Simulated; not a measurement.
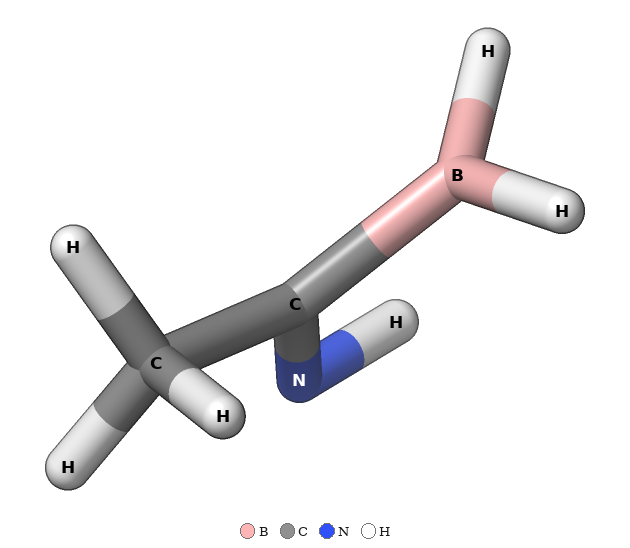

The computed structure is the end point of a PBE0-D4/def2-TZVP optimisation. No frequency run is at hand to confirm it as a minimum. Properties computed with RKS PBE0-D4/def2-TZVP.

Computed properties:

The species is C₂H₆BN.
- dipole moment: 1.54 D
- dispersion correction: −12.4 kJ/mol

The PBE0-D4/def2-TZVP run behind this (10 atoms in its input) took 62 s of wall time on 2 threads of Arm Neoverse V1. The host was shared with other jobs. The program was a development build.
